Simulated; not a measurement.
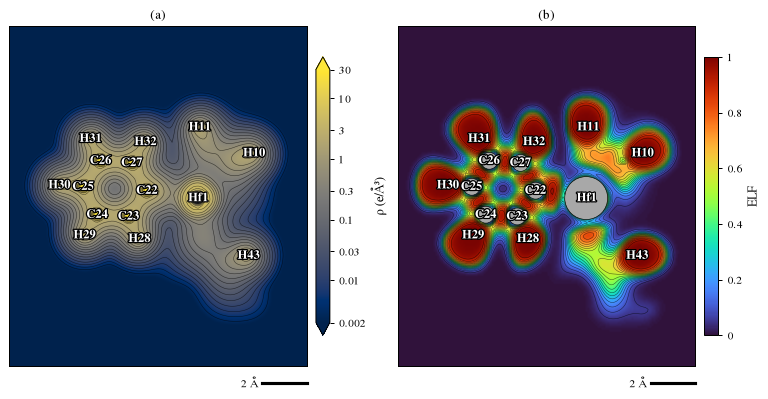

The picture shows: C22H20Hf. (a) electron density; (b) electron localisation function on the plane of atoms C25, C24 and H29. Grey discs cover the atomic cores in the ELF map.

Geometry: r2SCAN-D4/def2-SVP; core potentials replace the inner electrons of Hf.

Level of theory: RKS PBE0-D4/def2-TZVP.

Input

```
crystal:
  periodic: [false, false, false]
  atoms:
    - {symbol: Hf, position_ang: [-0.849249, -0.007372, -0.007066]}
    - {symbol: C, position_ang: [-1.004087, 0.766059, 2.410922]}
    - {symbol: C, position_ang: [-0.780181, -0.630860, 2.475408]}
    - {symbol: C, position_ang: [-1.913619, -1.287926, 1.924572]}
    - {symbol: C, position_ang: [-2.843592, -0.295644, 1.525894]}
    - {symbol: C, position_ang: [-2.275956, 0.978923, 1.807297]}
    - {symbol: H, position_ang: [-0.316854, 1.540907, 2.748171]}
    - {symbol: H, position_ang: [0.115179, -1.122988, 2.854789]}
    - {symbol: H, position_ang: [-2.032549, -2.366713, 1.813966]}
    - {symbol: H, position_ang: [-3.822567, -0.478369, 1.082323]}
    - {symbol: H, position_ang: [-2.746248, 1.945332, 1.616471]}
    - {symbol: C, position_ang: [-2.427974, -0.898872, -1.733108]}
    - {symbol: C, position_ang: [-1.154677, -0.933712, -2.364573]}
    - {symbol: C, position_ang: [-0.717905, 0.402302, -2.540840]}
    - {symbol: C, position_ang: [-1.725419, 1.270300, -2.042876]}
    - {symbol: C, position_ang: [-2.784806, 0.470171, -1.547768]}
    - {symbol: H, position_ang: [-3.038080, -1.763392, -1.464783]}
    - {symbol: H, position_ang: [-0.600270, -1.827731, -2.646002]}
    - {symbol: H, position_ang: [0.236848, 0.715659, -2.963913]}
    - {symbol: H, position_ang: [-1.674481, 2.359297, -2.022241]}
    - {symbol: H, position_ang: [-3.714741, 0.838673, -1.113857]}
    - {symbol: C, position_ang: [0.532284, 1.809227, -0.024596]}
    - {symbol: C, position_ang: [1.785321, 1.661058, -0.662188]}
    - {symbol: C, position_ang: [2.701725, 2.715323, -0.767839]}
    - {symbol: C, position_ang: [2.379687, 3.975154, -0.255370]}
    - {symbol: C, position_ang: [1.139572, 4.164156, 0.363425]}
    - {symbol: C, position_ang: [0.242758, 3.095463, 0.478735]}
    - {symbol: H, position_ang: [2.072403, 0.693410, -1.095705]}
    - {symbol: H, position_ang: [3.667330, 2.552408, -1.258410]}
    - {symbol: H, position_ang: [3.088755, 4.804715, -0.340425]}
    - {symbol: H, position_ang: [0.872699, 5.147887, 0.764089]}
    - {symbol: H, position_ang: [-0.716356, 3.287013, 0.977674]}
    - {symbol: C, position_ang: [0.569998, -1.793431, 0.016885]}
    - {symbol: C, position_ang: [1.865624, -1.595048, 0.546950]}
    - {symbol: C, position_ang: [2.790378, -2.640050, 0.672201]}
    - {symbol: C, position_ang: [2.437991, -3.936090, 0.285403]}
    - {symbol: C, position_ang: [1.156450, -4.172875, -0.223611]}
    - {symbol: C, position_ang: [0.248042, -3.116022, -0.355595]}
    - {symbol: H, position_ang: [2.175857, -0.597272, 0.885431]}
    - {symbol: H, position_ang: [3.787447, -2.440423, 1.079689]}
    - {symbol: H, position_ang: [3.155082, -4.757020, 0.384402]}
    - {symbol: H, position_ang: [0.865293, -5.185386, -0.523310]}
    - {symbol: H, position_ang: [-0.747103, -3.346222, -0.760604]}
basis:
  gaussian: {orbitals: def2-TZVP, fitting: {mean_field: def2-universal-jkfit}, initial_orbitals: start.molden}
hamiltonian: {xc: pbe0, dispersion: d4}
scf: {omitted_lower_state_checks: [starts]}
output: {orbitals: {seedname: orbitals}}
```

Command:

```sh
dft run in.yaml --threads 2 --pin off --events-out ev --progress --plain --max-ram 32768MiB --backend cuda --devices 0, --max-vram 18GiB
```

> What does the map show?

- The plane passes through Hf, H and C nuclei.
- C–C (1.40 Å): the density is about 2.1 e/Å³ at the midpoint; the ELF peaks at about 0.95 between the atoms (a covalent bond).
- C–Hf (2.28 Å): the density is about 0.62 e/Å³ at the midpoint; the ELF peaks at about 0.95 in the valence shell of C, 0.7 Å from its nucleus, and is about 0.50 at the midpoint.
- C–H (1.10 Å): the density is about 2 e/Å³ at the midpoint; the ELF climbs to about 1 towards the hydrogen, as it does in any bond to H; a covalent bond by its length.

Cost: the PBE0-D4/def2-TZVP single point behind this (43 atoms in its input) took 6 s of wall time on one NVIDIA H100 GPU, with 2 threads of AMD EPYC 7R13. The host and GPU were shared with other jobs. The program was a development build.
